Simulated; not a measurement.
# GaPH6: molecular dynamics (part 1 of 4)

System: GaPH6.
Method: RKS PBE0/def2-SVP.

It belongs to a series of runs on one base structure; here: dynamics from the highest image of the converged band. Figures and captions count atoms from 1; the log counts them from 0 in places.

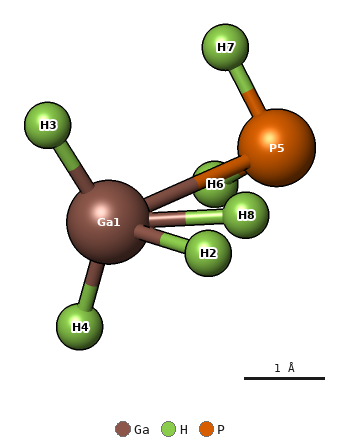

*The starting structure (ball-and-stick view, seen at a tilt; atoms are numbered from 1 in the order of the input). Sticks mark near contacts.*

Bond lengths as drawn: Ga–H 1.55 to 1.74 Å, Ga–P 2.66 Å and H–P 1.43 Å.

### Key numbers

| quantity | value |
| --- | --- |
| outcome | finished |
| mean temperature over the second half | 930 K |
| trajectory | 200 steps, 100 fs |
| ensemble | nve |
| temperature in the input | 100.0 K |
| time step | 0.5 fs |
| potential energy (last step) | −61742.7807 eV |
| mean-field energy (last step) | −61742.7807 eV |
| largest force (length of the vector) (last step) | 1.102 eV/Å |
| hardware | 1 thread of Arm Neoverse V1, 24 GiB of memory available, shared host |
| wall time | 9.1 min |
| peak memory | 0.16 GiB |

### Notes

So short a trajectory is not equilibrated.

### The input
```yaml
crystal:
  periodic: [false, false, false]
  atoms:
    - { symbol: Ga, position_ang: [0.044403, -0.279134, -0.002915] }
    - { symbol: H, position_ang: [-0.051651, 0.17451, 1.653484] }
    - { symbol: H, position_ang: [1.478324, 0.030322, -0.501016] }
    - { symbol: H, position_ang: [-1.392342, -0.156035, -0.573627] }
    - { symbol: P, position_ang: [0.115634, -2.665327, 1.165612] }
    - { symbol: H, position_ang: [-0.627278, -2.98936, -0.007357] }
    - { symbol: H, position_ang: [1.39927, -2.787525, 0.557042] }
    - { symbol: H, position_ang: [-0.017057, -0.936652, 1.612178] }
basis:
  gaussian: { orbitals: def2-SVP }
hamiltonian:
  xc: pbe0
md:
  timestep: 0.5
  n_steps: 200
  ensemble: nve
  temperature: 100.0
  initial_velocities: maxwell_boltzmann
  seed: 5037
```

Command:
```bash
dft run input.yaml --threads 1 --pin off --max-ram 2048MiB --backend cpu --events-out ev --progress --plain --runs-dir out
```

### Log
```
Engine: dft, aarch64-unknown-linux-gnu
Functional definition: PBE0
  parameter a = 0.25
  parameter kappa = 0.804
  parameter beta = 0.06672455060314922
  exchange = (1 - a)*pbe_x(kappa = kappa, mu = beta*pi^2/3) + a*exact_x
  correlation = pbe_c(beta = beta)
849 factors; integrals over basis functions are off by at most 3.7e-4 eV
mean field evaluation 1: about -61741.4527 eV, gradient 2.0e1 eV
mean field evaluation 2: about -61741.4771 eV, gradient 2.3e1 eV
mean field evaluation 4: about -61742.0444 eV, gradient 3.3e-1 eV
mean field evaluation 8: about -61742.0439 eV, gradient 2.4e-2 eV
mean field -61742.04388259 eV, -2268.9782624248 hartree, gradient 6.4e-5 eV, S^2 0.000000; 0 other end points of the search recorded, 0 dependent functions left out
the calculation of the forces begins
reference -61742.04391027 eV, -2268.9782634420 hartree; 26, 26 occupied and 54, 54 virtual orbitals, 849 factors
md step     0: t =     0.00 fs  T =   100.0 K  F+E_penalty+E_count = -61742.04388259 eV  E_kin = 0.077556 eV  conserved = -61741.96632659 eV  (23 SCF iters)
these checks for a lower state are left out or cut short: starts, cluster_reference, orbital_swaps, neighbouring_geometries, increment
849 factors; integrals over basis functions are off by at most 3.6e-4 eV
mean field evaluation 16: about -61742.0428 eV, gradient 4.8e-4 eV
mean field -61742.04272679 eV, -2268.9782199499 hartree, gradient 3.5e-5 eV, S^2 0.000000; 0 other end points of the search recorded, 0 dependent functions left out
the calculation of the forces begins
reference -61742.04275447 eV, -2268.9782209672 hartree; 26, 26 occupied and 54, 54 virtual orbitals, 849 factors
md step     1: t =     0.50 fs  T =    98.5 K  F+E_penalty+E_count = -61742.04272679 eV  E_kin = 0.076405 eV  conserved = -61741.96632159 eV  (24 SCF iters)
[... from here on the SCF iterations and repeated set-up lines of each step are left out, up to the last step ...]
md step     2: t =     1.00 fs  T =    94.0 K  F+E_penalty+E_count = -61742.03920709 eV  E_kin = 0.072917 eV  conserved = -61741.96629016 eV  (24 SCF iters)
md step     3: t =     1.50 fs  T =    87.2 K  F+E_penalty+E_count = -61742.03384356 eV  E_kin = 0.067607 eV  conserved = -61741.96623702 eV  (24 SCF iters)
md step     4: t =     2.00 fs  T =    79.1 K  F+E_penalty+E_count = -61742.02749183 eV  E_kin = 0.061319 eV  conserved = -61741.96617298 eV  (22 SCF iters)
md step     5: t =     2.50 fs  T =    71.0 K  F+E_penalty+E_count = -61742.02117037 eV  E_kin = 0.055057 eV  conserved = -61741.96611302 eV  (21 SCF iters)
md step     6: t =     3.00 fs  T =    64.2 K  F+E_penalty+E_count = -61742.01582678 eV  E_kin = 0.049755 eV  conserved = -61741.96607204 eV  (21 SCF iters)
md step     7: t =     3.50 fs  T =    59.4 K  F+E_penalty+E_count = -61742.01210722 eV  E_kin = 0.046047 eV  conserved = -61741.96606018 eV  (21 SCF iters)
md step     8: t =     4.00 fs  T =    56.9 K  F+E_penalty+E_count = -61742.01020104 eV  E_kin = 0.044122 eV  conserved = -61741.96607903 eV  (21 SCF iters)
md step     9: t =     4.50 fs  T =    56.3 K  F+E_penalty+E_count = -61742.00981425 eV  E_kin = 0.043693 eV  conserved = -61741.96612157 eV  (21 SCF iters)
md step    10: t =     5.00 fs  T =    56.9 K  F+E_penalty+E_count = -61742.01027773 eV  E_kin = 0.044103 eV  conserved = -61741.96617460 eV  (21 SCF iters)
md step    11: t =     5.50 fs  T =    57.4 K  F+E_penalty+E_count = -61742.01075100 eV  E_kin = 0.044528 eV  conserved = -61741.96622335 eV  (21 SCF iters)
md step    12: t =     6.00 fs  T =    57.0 K  F+E_penalty+E_count = -61742.01045222 eV  E_kin = 0.044196 eV  conserved = -61741.96625589 eV  (21 SCF iters)
md step    13: t =     6.50 fs  T =    54.9 K  F+E_penalty+E_count = -61742.00884681 eV  E_kin = 0.042581 eV  conserved = -61741.96626580 eV  (24 SCF iters)
md step    14: t =     7.00 fs  T =    50.9 K  F+E_penalty+E_count = -61742.00575248 eV  E_kin = 0.039500 eV  conserved = -61741.96625268 eV  (24 SCF iters)
md step    15: t =     7.50 fs  T =    45.3 K  F+E_penalty+E_count = -61742.00135118 eV  E_kin = 0.035130 eV  conserved = -61741.96622095 eV  (22 SCF iters)
md step    16: t =     8.00 fs  T =    38.6 K  F+E_penalty+E_count = -61741.99612428 eV  E_kin = 0.029947 eV  conserved = -61741.96617774 eV  (21 SCF iters)
md step    17: t =     8.50 fs  T =    31.7 K  F+E_penalty+E_count = -61741.99074085 eV  E_kin = 0.024610 eV  conserved = -61741.96613129 eV  (21 SCF iters)
md step    18: t =     9.00 fs  T =    25.6 K  F+E_penalty+E_count = -61741.98592805 eV  E_kin = 0.019839 eV  conserved = -61741.96608922 eV  (22 SCF iters)
md step    19: t =     9.50 fs  T =    21.0 K  F+E_penalty+E_count = -61741.98234816 eV  E_kin = 0.016290 eV  conserved = -61741.96605792 eV  (22 SCF iters)
md step    20: t =    10.00 fs  T =    18.6 K  F+E_penalty+E_count = -61741.98049701 eV  E_kin = 0.014455 eV  conserved = -61741.96604162 eV  (24 SCF iters)
md step    21: t =    10.50 fs  T =    18.8 K  F+E_penalty+E_count = -61741.98063411 eV  E_kin = 0.014592 eV  conserved = -61741.96604231 eV  (21 SCF iters)
md step    22: t =    11.00 fs  T =    21.5 K  F+E_penalty+E_count = -61741.98274882 eV  E_kin = 0.016689 eV  conserved = -61741.96605972 eV  (21 SCF iters)
md step    23: t =    11.50 fs  T =    26.4 K  F+E_penalty+E_count = -61741.98656493 eV  E_kin = 0.020474 eV  conserved = -61741.96609128 eV  (22 SCF iters)
md step    24: t =    12.00 fs  T =    32.8 K  F+E_penalty+E_count = -61741.99158418 eV  E_kin = 0.025452 eV  conserved = -61741.96613196 eV  (22 SCF iters)
md step    25: t =    12.50 fs  T =    40.0 K  F+E_penalty+E_count = -61741.99716787 eV  E_kin = 0.030993 eV  conserved = -61741.96617455 eV  (22 SCF iters)
md step    26: t =    13.00 fs  T =    47.0 K  F+E_penalty+E_count = -61742.00265185 eV  E_kin = 0.036441 eV  conserved = -61741.96621076 eV  (24 SCF iters)
md step    27: t =    13.50 fs  T =    53.2 K  F+E_penalty+E_count = -61742.00748224 eV  E_kin = 0.041251 eV  conserved = -61741.96623158 eV  (24 SCF iters)
md step    28: t =    14.00 fs  T =    58.2 K  F+E_penalty+E_count = -61742.01135515 eV  E_kin = 0.045126 eV  conserved = -61741.96622958 eV  (24 SCF iters)
md step    29: t =    14.50 fs  T =    62.1 K  F+E_penalty+E_count = -61742.01433067 eV  E_kin = 0.048130 eV  conserved = -61741.96620097 eV  (23 SCF iters)
md step    30: t =    15.00 fs  T =    65.4 K  F+E_penalty+E_count = -61742.01688838 eV  E_kin = 0.050741 eV  conserved = -61741.96614736 eV  (23 SCF iters)
md step    31: t =    15.50 fs  T =    69.4 K  F+E_penalty+E_count = -61742.01989586 eV  E_kin = 0.053819 eV  conserved = -61741.96607695 eV  (23 SCF iters)
md step    32: t =    16.00 fs  T =    75.4 K  F+E_penalty+E_count = -61742.02447815 eV  E_kin = 0.058475 eV  conserved = -61741.96600331 eV  (23 SCF iters)
md step    33: t =    16.50 fs  T =    84.9 K  F+E_penalty+E_count = -61742.03180740 eV  E_kin = 0.065866 eV  conserved = -61741.96594163 eV  (23 SCF iters)
md step    34: t =    17.00 fs  T =    99.2 K  F+E_penalty+E_count = -61742.04286651 eV  E_kin = 0.076962 eV  conserved = -61741.96590478 eV  (23 SCF iters)
md step    35: t =    17.50 fs  T =   119.1 K  F+E_penalty+E_count = -61742.05825507 eV  E_kin = 0.092356 eV  conserved = -61741.96589904 eV  (23 SCF iters)
md step    36: t =    18.00 fs  T =   144.6 K  F+E_penalty+E_count = -61742.07809834 eV  E_kin = 0.112176 eV  conserved = -61741.96592278 eV  (23 SCF iters)
md step    37: t =    18.50 fs  T =   175.5 K  F+E_penalty+E_count = -61742.10207770 eV  E_kin = 0.136109 eV  conserved = -61741.96596840 eV  (23 SCF iters)
md step    38: t =    19.00 fs  T =   210.8 K  F+E_penalty+E_count = -61742.12955067 eV  E_kin = 0.163522 eV  conserved = -61741.96602840 eV  (23 SCF iters)
md step    39: t =    19.50 fs  T =   249.6 K  F+E_penalty+E_count = -61742.15968398 eV  E_kin = 0.193585 eV  conserved = -61741.96609875 eV  (23 SCF iters)
md step    40: t =    20.00 fs  T =   290.6 K  F+E_penalty+E_count = -61742.19152863 eV  E_kin = 0.225344 eV  conserved = -61741.96618417 eV  (23 SCF iters)
md step    41: t =    20.50 fs  T =   332.3 K  F+E_penalty+E_count = -61742.22398086 eV  E_kin = 0.257685 eV  conserved = -61741.96629573 eV  (23 SCF iters)
md step    42: t =    21.00 fs  T =   372.9 K  F+E_penalty+E_count = -61742.25564255 eV  E_kin = 0.289196 eV  conserved = -61741.96644660 eV  (23 SCF iters)
md step    43: t =    21.50 fs  T =   410.0 K  F+E_penalty+E_count = -61742.28465079 eV  E_kin = 0.318007 eV  conserved = -61741.96664370 eV  (22 SCF iters)
md step    44: t =    22.00 fs  T =   440.6 K  F+E_penalty+E_count = -61742.30860992 eV  E_kin = 0.341736 eV  conserved = -61741.96687359 eV  (23 SCF iters)
md step    45: t =    22.50 fs  T =   461.2 K  F+E_penalty+E_count = -61742.32481660 eV  E_kin = 0.357724 eV  conserved = -61741.96709257 eV  (22 SCF iters)
md step    46: t =    23.00 fs  T =   469.0 K  F+E_penalty+E_count = -61742.33093905 eV  E_kin = 0.363718 eV  conserved = -61741.96722055 eV  (23 SCF iters)
md step    47: t =    23.50 fs  T =   462.9 K  F+E_penalty+E_count = -61742.32618479 eV  E_kin = 0.359024 eV  conserved = -61741.96716071 eV  (23 SCF iters)
md step    48: t =    24.00 fs  T =   445.9 K  F+E_penalty+E_count = -61742.31265157 eV  E_kin = 0.345804 eV  conserved = -61741.96684790 eV  (23 SCF iters)
md step    49: t =    24.50 fs  T =   425.3 K  F+E_penalty+E_count = -61742.29613458 eV  E_kin = 0.329816 eV  conserved = -61741.96631861 eV  (23 SCF iters)
md step    50: t =    25.00 fs  T =   412.2 K  F+E_penalty+E_count = -61742.28542601 eV  E_kin = 0.319682 eV  conserved = -61741.96574356 eV  (23 SCF iters)
md step    51: t =    25.50 fs  T =   418.1 K  F+E_penalty+E_count = -61742.28965172 eV  E_kin = 0.324271 eV  conserved = -61741.96538025 eV  (23 SCF iters)
md step    52: t =    26.00 fs  T =   450.0 K  F+E_penalty+E_count = -61742.31444968 eV  E_kin = 0.349022 eV  conserved = -61741.96542729 eV  (23 SCF iters)
md step    53: t =    26.50 fs  T =   507.0 K  F+E_penalty+E_count = -61742.35907498 eV  E_kin = 0.393185 eV  conserved = -61741.96589032 eV  (22 SCF iters)
md step    54: t =    27.00 fs  T =   579.9 K  F+E_penalty+E_count = -61742.41634602 eV  E_kin = 0.449774 eV  conserved = -61741.96657215 eV  (22 SCF iters)
md step    55: t =    27.50 fs  T =   655.5 K  F+E_penalty+E_count = -61742.47555498 eV  E_kin = 0.508354 eV  conserved = -61741.96720109 eV  (22 SCF iters)
md step    56: t =    28.00 fs  T =   720.7 K  F+E_penalty+E_count = -61742.52653306 eV  E_kin = 0.558952 eV  conserved = -61741.96758151 eV  (23 SCF iters)
md step    57: t =    28.50 fs  T =   767.2 K  F+E_penalty+E_count = -61742.56268712 eV  E_kin = 0.595026 eV  conserved = -61741.96766075 eV  (23 SCF iters)
md step    58: t =    29.00 fs  T =   792.3 K  F+E_penalty+E_count = -61742.58196272 eV  E_kin = 0.614462 eV  conserved = -61741.96750082 eV  (22 SCF iters)
md step    59: t =    29.50 fs  T =   797.9 K  F+E_penalty+E_count = -61742.58605625 eV  E_kin = 0.618843 eV  conserved = -61741.96721305 eV  (23 SCF iters)
md step    60: t =    30.00 fs  T =   789.0 K  F+E_penalty+E_count = -61742.57881908 eV  E_kin = 0.611919 eV  conserved = -61741.96690020 eV  (22 SCF iters)
md step    61: t =    30.50 fs  T =   771.1 K  F+E_penalty+E_count = -61742.56470165 eV  E_kin = 0.598071 eV  conserved = -61741.96663046 eV  (22 SCF iters)
md step    62: t =    31.00 fs  T =   749.5 K  F+E_penalty+E_count = -61742.54768131 eV  E_kin = 0.581250 eV  conserved = -61741.96643120 eV  (23 SCF iters)
md step    63: t =    31.50 fs  T =   727.8 K  F+E_penalty+E_count = -61742.53077972 eV  E_kin = 0.564479 eV  conserved = -61741.96630068 eV  (23 SCF iters)
md step    64: t =    32.00 fs  T =   708.9 K  F+E_penalty+E_count = -61742.51604063 eV  E_kin = 0.549820 eV  conserved = -61741.96622027 eV  (23 SCF iters)
md step    65: t =    32.50 fs  T =   694.5 K  F+E_penalty+E_count = -61742.50476789 eV  E_kin = 0.538599 eV  conserved = -61741.96616892 eV  (23 SCF iters)
md step    66: t =    33.00 fs  T =   685.6 K  F+E_penalty+E_count = -61742.49781919 eV  E_kin = 0.531687 eV  conserved = -61741.96613187 eV  (22 SCF iters)
md step    67: t =    33.50 fs  T =   683.0 K  F+E_penalty+E_count = -61742.49581772 eV  E_kin = 0.529713 eV  conserved = -61741.96610471 eV  (22 SCF iters)
md step    68: t =    34.00 fs  T =   687.4 K  F+E_penalty+E_count = -61742.49921642 eV  E_kin = 0.533123 eV  conserved = -61741.96609295 eV  (23 SCF iters)
md step    69: t =    34.50 fs  T =   699.0 K  F+E_penalty+E_count = -61742.50821514 eV  E_kin = 0.542105 eV  conserved = -61741.96611012 eV  (22 SCF iters)
md step    70: t =    35.00 fs  T =   717.4 K  F+E_penalty+E_count = -61742.52256694 eV  E_kin = 0.556395 eV  conserved = -61741.96617202 eV  (22 SCF iters)
md step    71: t =    35.50 fs  T =   741.5 K  F+E_penalty+E_count = -61742.54134054 eV  E_kin = 0.575046 eV  conserved = -61741.96629433 eV  (22 SCF iters)
md step    72: t =    36.00 fs  T =   768.8 K  F+E_penalty+E_count = -61742.56270340 eV  E_kin = 0.596217 eV  conserved = -61741.96648606 eV  (22 SCF iters)
md step    73: t =    36.50 fs  T =   795.6 K  F+E_penalty+E_count = -61742.58381566 eV  E_kin = 0.617072 eV  conserved = -61741.96674341 eV  (22 SCF iters)
md step    74: t =    37.00 fs  T =   817.3 K  F+E_penalty+E_count = -61742.60093502 eV  E_kin = 0.633895 eV  conserved = -61741.96703954 eV  (22 SCF iters)
md step    75: t =    37.50 fs  T =   828.5 K  F+E_penalty+E_count = -61742.60986320 eV  E_kin = 0.642543 eV  conserved = -61741.96731990 eV  (22 SCF iters)
md step    76: t =    38.00 fs  T =   824.3 K  F+E_penalty+E_count = -61742.60682651 eV  E_kin = 0.639328 eV  conserved = -61741.96749819 eV  (22 SCF iters)
md step    77: t =    38.50 fs  T =   802.4 K  F+E_penalty+E_count = -61742.58978548 eV  E_kin = 0.622310 eV  conserved = -61741.96747512 eV  (22 SCF iters)
md step    78: t =    39.00 fs  T =   764.2 K  F+E_penalty+E_count = -61742.55987914 eV  E_kin = 0.592698 eV  conserved = -61741.96718105 eV  (22 SCF iters)
md step    79: t =    39.50 fs  T =   716.5 K  F+E_penalty+E_count = -61742.52234598 eV  E_kin = 0.555708 eV  conserved = -61741.96663812 eV  (23 SCF iters)
md step    80: t =    40.00 fs  T =   670.5 K  F+E_penalty+E_count = -61742.48602496 eV  E_kin = 0.520022 eV  conserved = -61741.96600318 eV  (23 SCF iters)
md step    81: t =    40.50 fs  T =   638.7 K  F+E_penalty+E_count = -61742.46088975 eV  E_kin = 0.495360 eV  conserved = -61741.96552993 eV  (23 SCF iters)
md step    82: t =    41.00 fs  T =   630.3 K  F+E_penalty+E_count = -61742.45424271 eV  E_kin = 0.488804 eV  conserved = -61741.96543866 eV  (23 SCF iters)
md step    83: t =    41.50 fs  T =   646.9 K  F+E_penalty+E_count = -61742.46748879 eV  E_kin = 0.501717 eV  conserved = -61741.96577211 eV  (23 SCF iters)
md step    84: t =    42.00 fs  T =   682.3 K  F+E_penalty+E_count = -61742.49551750 eV  E_kin = 0.529151 eV  conserved = -61741.96636631 eV  (24 SCF iters)
md step    85: t =    42.50 fs  T =   724.8 K  F+E_penalty+E_count = -61742.52911073 eV  E_kin = 0.562151 eV  conserved = -61741.96696019 eV  (23 SCF iters)
md step    86: t =    43.00 fs  T =   762.6 K  F+E_penalty+E_count = -61742.55880754 eV  E_kin = 0.591457 eV  conserved = -61741.96735092 eV  (23 SCF iters)
md step    87: t =    43.50 fs  T =   787.2 K  F+E_penalty+E_count = -61742.57801571 eV  E_kin = 0.610545 eV  conserved = -61741.96747104 eV  (23 SCF iters)
md step    88: t =    44.00 fs  T =   795.3 K  F+E_penalty+E_count = -61742.58417793 eV  E_kin = 0.616810 eV  conserved = -61741.96736816 eV  (23 SCF iters)
md step    89: t =    44.50 fs  T =   787.9 K  F+E_penalty+E_count = -61742.57820893 eV  E_kin = 0.611071 eV  conserved = -61741.96713796 eV  (23 SCF iters)
md step    90: t =    45.00 fs  T =   768.8 K  F+E_penalty+E_count = -61742.56313883 eV  E_kin = 0.596270 eV  conserved = -61741.96686843 eV  (23 SCF iters)
md step    91: t =    45.50 fs  T =   742.9 K  F+E_penalty+E_count = -61742.54279683 eV  E_kin = 0.576183 eV  conserved = -61741.96661395 eV  (23 SCF iters)
md step    92: t =    46.00 fs  T =   715.0 K  F+E_penalty+E_count = -61742.52094154 eV  E_kin = 0.554544 eV  conserved = -61741.96639773 eV  (23 SCF iters)
md step    93: t =    46.50 fs  T =   689.4 K  F+E_penalty+E_count = -61742.50085610 eV  E_kin = 0.534633 eV  conserved = -61741.96622316 eV  (23 SCF iters)
md step    94: t =    47.00 fs  T =   669.4 K  F+E_penalty+E_count = -61742.48524814 eV  E_kin = 0.519162 eV  conserved = -61741.96608593 eV  (22 SCF iters)
md step    95: t =    47.50 fs  T =   658.0 K  F+E_penalty+E_count = -61742.47627161 eV  E_kin = 0.510289 eV  conserved = -61741.96598310 eV  (23 SCF iters)
md step    96: t =    48.00 fs  T =   657.1 K  F+E_penalty+E_count = -61742.47554301 eV  E_kin = 0.509626 eV  conserved = -61741.96591662 eV  (22 SCF iters)
md step    97: t =    48.50 fs  T =   668.2 K  F+E_penalty+E_count = -61742.48409434 eV  E_kin = 0.518201 eV  conserved = -61741.96589377 eV  (23 SCF iters)
md step    98: t =    49.00 fs  T =   691.5 K  F+E_penalty+E_count = -61742.50225210 eV  E_kin = 0.536326 eV  conserved = -61741.96592618 eV  (23 SCF iters)
md step    99: t =    49.50 fs  T =   726.5 K  F+E_penalty+E_count = -61742.52945895 eV  E_kin = 0.563431 eV  conserved = -61741.96602805 eV  (23 SCF iters)
md step   100: t =    50.00 fs  T =   770.9 K  F+E_penalty+E_count = -61742.56407141 eV  E_kin = 0.597860 eV  conserved = -61741.96621175 eV  (22 SCF iters)
md step   101: t =    50.50 fs  T =   821.0 K  F+E_penalty+E_count = -61742.60319213 eV  E_kin = 0.636708 eV  conserved = -61741.96648417 eV  (23 SCF iters)
md step   102: t =    51.00 fs  T =   871.3 K  F+E_penalty+E_count = -61742.64261588 eV  E_kin = 0.675779 eV  conserved = -61741.96683700 eV  (23 SCF iters)
md step   103: t =    51.50 fs  T =   915.2 K  F+E_penalty+E_count = -61742.67701954 eV  E_kin = 0.709785 eV  conserved = -61741.96723500 eV  (23 SCF iters)
```
